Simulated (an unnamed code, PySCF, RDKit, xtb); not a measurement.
# [GaBSiNH6]+: from the formula to a structure, part 3 of 3

Given the formula [GaBSiNH6]+ (charge +1) and nothing else, which arrangement of the atoms is the most stable in the gas at 298.15 K, and what are its properties?

xtb, the unnamed code and PySCF; isolated molecules. Earlier steps stand in the parts before.

**17. Electronic excitations (TD-B3LYP/def2-SVPD)**

An in-house driver calls PySCF's response routines at TD-B3LYP/def2-SVPD; it has no typed input.

The program printed:

```text
coarse grid: 38960 points
cycle   1  E = -2296.9842651372  dE = -3.217e-01  |g| = 5.631e-01  |ddm| = 3.813e+00
cycle   2  E = -2296.9206825734  dE =  6.358e-02  |g| = 8.214e-01  |ddm| = 2.068e+00
cycle   3  E = -2297.0404397740  dE = -1.198e-01  |g| = 1.432e-01  |ddm| = 1.056e+00
cycle   4  E = -2297.0452665190  dE = -4.827e-03  |g| = 3.444e-02  |ddm| = 1.956e-01
cycle   5  E = -2297.0454655270  dE = -1.990e-04  |g| = 5.213e-03  |ddm| = 4.111e-02
cycle   6  E = -2297.0454739316  dE = -8.405e-06  |g| = 1.372e-03  |ddm| = 1.274e-02
final grid: 79648 points
cycle   7  E = -2297.0455079575  dE = -1.665e-07  |g| = 1.382e-03  |ddm| = 6.843e-03
cycle   8  E = -2297.0455079674  dE = -9.934e-09  |g| = 1.550e-03  |ddm| = 4.966e-03
cycle   9  E = -2297.0455084129  dE = -4.454e-07  |g| = 1.899e-04  |ddm| = 2.367e-03
cycle  10  E = -2297.0455084200  dE = -7.085e-09  |g| = 4.055e-05  |ddm| = 2.399e-04
cycle  11  E = -2297.0455084203  dE = -3.720e-10  |g| = 6.116e-06  |ddm| = 4.694e-05
converged SCF energy = -2297.0455084203

Static polarisability (au): isotropic 75.480, principal 60.185 74.205 92.049

Singlet excitations
state   eV       nm        f      main configurations
  1   5.4303    228.3   0.00417   H->L+1 0.52, H-1->L 0.33, H-1->L+1 0.10
  2   5.4804    226.2   0.02713   H->L 0.46, H-1->L 0.22, H-1->L+1 0.14
  3   5.6469    219.6   0.02551   H->L 0.43, H-1->L 0.22, H-1->L+1 0.15
  4   5.7222    216.7   0.04270   H-1->L+1 0.52, H->L+1 0.27, H-1->L 0.11
  5   6.0054    206.5   0.01063   H-1->L+2 0.54, H->L+2 0.30, H-2->L 0.09
  6   6.2094    199.7   0.06099   H-2->L 0.69
  7   6.2951    197.0   0.04343   H-2->L+1 0.66, H-1->L+2 0.11, H->L+2 0.10
  8   6.3648    194.8   0.10807   H->L+2 0.27, H-2->L+2 0.23, H-1->L+2 0.20

Triplet excitations (Tamm-Dancoff, eV): 4.3676 4.5546 4.7590
```

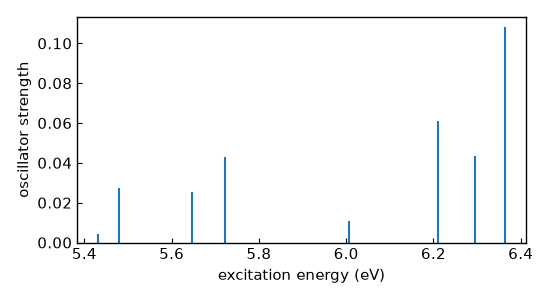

Vertical excitations as sticks.

The roots found:

```
excited state  energy (eV)  strength
            1        5.430    0.0042
            2        5.480    0.0271
            3        5.647    0.0255
            4        5.722    0.0427
            5        6.005    0.0106
            6        6.209    0.0610
            7        6.295    0.0434
            8        6.365    0.1081
```

**18. NMR shieldings (GIAO PBE0/pcSseg-1)**

An in-house driver calls PySCF's response routines at GIAO PBE0/pcSseg-1; it has no typed input.

The program printed:

```text
coarse grid: 38960 points
cycle   1  E = -2296.5591524660  dE = -3.473e-01  |g| = 9.337e-01  |ddm| = 2.739e+00
cycle   2  E = -2296.5121762105  dE =  4.698e-02  |g| = 1.083e+00  |ddm| = 1.693e+00
cycle   3  E = -2296.6400150444  dE = -1.278e-01  |g| = 1.508e-01  |ddm| = 8.350e-01
cycle   4  E = -2296.6442162326  dE = -4.201e-03  |g| = 7.333e-02  |ddm| = 1.439e-01
cycle   5  E = -2296.6452134476  dE = -9.972e-04  |g| = 5.859e-03  |ddm| = 4.073e-02
cycle   6  E = -2296.6452207168  dE = -7.269e-06  |g| = 1.396e-03  |ddm| = 8.446e-03
final grid: 79648 points
cycle   7  E = -2296.6452590264  dE = -1.011e-07  |g| = 1.386e-03  |ddm| = 3.734e-03
cycle   8  E = -2296.6452587640  dE =  2.624e-07  |g| = 1.832e-03  |ddm| = 3.141e-03
cycle   9  E = -2296.6452594385  dE = -6.746e-07  |g| = 3.373e-04  |ddm| = 1.618e-03
cycle  10  E = -2296.6452594627  dE = -2.418e-08  |g| = 4.089e-05  |ddm| = 2.577e-04
cycle  11  E = -2296.6452594630  dE = -2.428e-10  |g| = 4.300e-06  |ddm| = 2.558e-05
converged SCF energy = -2296.6452594630

GIAO shielding tensors (ppm)
atom      isotropic    diamagn.    paramagn.     s11        s22        s33       span
  0 B       55.655     196.799    -141.145     11.863     39.596    115.504    103.641
  1 Ga    2391.766    2636.251    -244.485   2283.096   2394.704   2497.498    214.402
  2 N      134.994     324.569    -189.575     -9.827    168.021    246.786    256.613
  3 Si     382.442     878.160    -495.719    345.780    390.902    410.643     64.863
  4 H       25.336      30.657      -5.321     19.543     24.412     32.054     12.511
  5 H       25.013      27.377      -2.364     22.786     25.271     26.982      4.196
  6 H       25.302      26.508      -1.207     20.321     24.057     31.528     11.207
  7 H       25.662      27.511      -1.849     22.570     23.158     31.257      8.687
  8 H       25.787      26.771      -0.984     22.602     23.666     31.093      8.491
  9 H       26.103      30.077      -3.974     22.058     25.626     30.624      8.566
```

Isotropic shieldings (absolute, not shifts):

```
atoms  shielding (ppm)
   B1             55.7
  Ga2           2391.8
   N3            135.0
  Si4            382.4
   H5            25.34
   H6            25.01
   H7            25.30
   H8            25.66
   H9            25.79
  H10            26.10
```

**19. One electron fewer at the same geometry (PBE0/def2-TZVPD)**

File input.yaml:

```yaml
crystal:
  periodic: [false, false, false]
  atoms:
    - {symbol: B, position_ang: [-0.812689, 2.005168, 0.754815]}
    - {symbol: Ga, position_ang: [0.488388, 1.924001, -1.570672]}
    - {symbol: N, position_ang: [-1.819530, 1.236993, 0.139749]}
    - {symbol: Si, position_ang: [-1.561363, -0.399316, -0.553184]}
    - {symbol: H, position_ang: [0.349351, 1.564936, 0.652160]}
    - {symbol: H, position_ang: [-1.000851, 3.066261, 1.299803]}
    - {symbol: H, position_ang: [-2.781621, 1.601410, 0.179947]}
    - {symbol: H, position_ang: [-1.204320, -1.405871, 0.487311]}
    - {symbol: H, position_ang: [-2.701788, -0.756033, -1.444870]}
    - {symbol: H, position_ang: [-0.304268, -0.145807, -1.413642]}
basis:
  gaussian:
    orbitals: def2-TZVPD
total_charge: 2
magnetization:
  spin_polarized: true
  initial_magnetization: 1
hamiltonian:
  xc: {name: PBE0}
```

Run with:

```bash
dft run input.yaml --threads 2 --pin off --max-ram 4350MiB --events-out events.jsonl --progress --plain --runs-dir runs
```

The program printed, cut to the lines that bear on the results:

```text
Warning: RAYON_NUM_THREADS=2 ignored (pool sized by the plan → 2); use --threads N
[... 2 set-up lines as earlier in the session ...]
[...]
1370 factors; their error is unknown
[...]
mean field -62486.97641647 eV, -2296.3540281115 hartree, gradient 1.5e-5 eV, S^2 0.772571; 5 other end points of the search recorded, 0 dependent functions left out
reference -62486.97645225 eV, -2296.3540294262 hartree; 31, 30 occupied and 194, 195 virtual orbitals, 1370 factors
Total energy: -62486.97645225 eV, -2296.3540294262 hartree
```

It took 40 s on 2 threads of Arm Neoverse V2, shared host; peak memory 0.86 GiB.

Difference from the parent: 15.26 eV.

**20. One electron more at the same geometry (PBE0/def2-TZVPD)**

Edit input.yaml of step 19 so:

```diff
@@ -5,3 +5,3 @@
     - {symbol: Ga, position_ang: [0.488388, 1.924001, -1.570672]}
-    - {symbol: N, position_ang: [-1.819530, 1.236993, 0.139749]}
+    - {symbol: "N", position_ang: [-1.819530, 1.236993, 0.139749]}
     - {symbol: Si, position_ang: [-1.561363, -0.399316, -0.553184]}
@@ -16,3 +16,3 @@
     orbitals: def2-TZVPD
-total_charge: 2
+total_charge: 0
 magnetization:
@@ -21,2 +21,4 @@
 hamiltonian:
-  xc: {name: PBE0}
+  xc: pbe0
+scf:
+  lower_state_search: off
```

Run with:

```bash
dft run input.yaml --threads 2 --pin off --max-ram 4350MiB --events-out events.jsonl --progress --plain --runs-dir runs
```

The program printed, cut to the lines that bear on the results:

```text
Warning: RAYON_NUM_THREADS=2 ignored (pool sized by the plan → 2); use --threads N
[... 2 set-up lines as earlier in the session ...]
[...]
1370 factors; their error is unknown
[...]
mean field -62507.34732851 eV, -2297.1026453210 hartree, gradient 6.9e-6 eV, S^2 0.754752; 0 other end points of the search recorded, 0 dependent functions left out
reference -62507.34737627 eV, -2297.1026470763 hartree; 32, 31 occupied and 193, 194 virtual orbitals, 1370 factors
Total energy: -62507.34737627 eV, -2297.1026470763 hartree
Checks for a lower state left out: stability, starts, cluster_reference, orbital_swaps, neighbouring_geometries, increment
```

It took 13 s on 2 threads of Arm Neoverse V2, shared host; peak memory 0.74 GiB.

Parent less the species with the added electron: 5.12 eV.

**21. The triplet at the same geometry (PBE0/def2-TZVPD)**

Edit input.yaml of step 20 so:

```diff
@@ -5,3 +5,3 @@
     - {symbol: Ga, position_ang: [0.488388, 1.924001, -1.570672]}
-    - {symbol: "N", position_ang: [-1.819530, 1.236993, 0.139749]}
+    - {symbol: N, position_ang: [-1.819530, 1.236993, 0.139749]}
     - {symbol: Si, position_ang: [-1.561363, -0.399316, -0.553184]}
@@ -14,11 +14,5 @@
 basis:
-  gaussian:
-    orbitals: def2-TZVPD
-total_charge: 0
-magnetization:
-  spin_polarized: true
-  initial_magnetization: 1
-hamiltonian:
-  xc: pbe0
-scf:
-  lower_state_search: off
+  gaussian: {orbitals: def2-TZVPD}
+magnetization: {spin_polarized: true, initial_magnetization: 2}
+total_charge: 1
+hamiltonian: {xc: pbe0}
```

Run with:

```bash
dft run input.yaml --threads 2 --pin off --max-ram 4350MiB --events-out events.jsonl --progress --plain --runs-dir runs
```

The program printed, cut to the lines that bear on the results:

```text
Warning: RAYON_NUM_THREADS=2 ignored (pool sized by the plan → 2); use --threads N
[... 2 set-up lines as earlier in the session ...]
[...]
1370 factors; their error is unknown
[...]
mean field -62497.99160029 eV, -2296.7588286503 hartree, gradient 9.0e-6 eV, S^2 2.006690; 6 other end points of the search recorded, 0 dependent functions left out
reference -62497.99164070 eV, -2296.7588301357 hartree; 32, 30 occupied and 193, 195 virtual orbitals, 1370 factors
Total energy: -62497.99164070 eV, -2296.7588301357 hartree
```

Run time: 48 s. Hardware: 2 threads of Arm Neoverse V2, shared host; peak memory 1.2 GiB.

It lies 4.24 eV above the singlet.

**22. Summary of results**

The summary covers parts 1 to 3.

```
                                                      quantity                                                                                value
                                        lowest structure found                                                  [BH2][NH][SiH3].[Ga] ‡, singlet, C1
                                                 next finalist                       [H]1[BH][NH][SiH2][GaH]1 ‡, singlet, 13.8 kcal/mol higher in G
                     share at equilibrium, among the finalists                                                                              100.0 %
                                                        funnel  120 starts, 77 minima at GFN2-xTB, 8 screening runs, 4 rescued, 3 relaxed, 3 ranked
harmonic wavenumbers, lowest and highest (PBE-D3(BJ)/def2-SVP)                                                                     91 and 3459 cm⁻¹
                           rotational constants, same geometry                                                        0.1923, 0.06039, 0.04861 cm⁻¹
                                 HOMO energy (PBE0/def2-TZVPD)                                                                            -13.34 eV
                                 LUMO energy (PBE0/def2-TZVPD)                                                                             -6.84 eV
                               HOMO–LUMO gap (PBE0/def2-TZVPD)                                                                              6.50 eV
                        lowest excitation (TD-B3LYP/def2-SVPD)                                                                  5.43 eV (f = 0.004)
                  strongest of the states computed, same level                                                                  6.36 eV (f = 0.108)
           lowest triplet excitation, same level, Tamm-Dancoff                                                                              4.37 eV
                                    vertical ionisation energy                                                                             15.26 eV
                vertical recombination energy (electron added)                                                                              5.12 eV
                                 vertical triplet less singlet                                                                             +4.24 eV
```

The lowest structure found is `[BH2][NH][SiH3].[Ga]` ‡. The margin of 13.8 kcal/mol over the next finalist is beyond the usual error of the last level; it says nothing of structures that weren't ranked. PBE-D3(BJ)/def2-SVP, HF/def2-SVP and MP2/def2-SVP already put its bonding pattern lowest among the structures in one piece. The search is not exhaustive (a finite list of starts, one conformer a finalist), so a lower isomer can't be ruled out. Patterns outside the rules of the enumeration were met only by chance.

‡ marks the bonded skeleton alone, with all bonds drawn single: no Lewis structure was assigned that passes a check against the bond lengths.
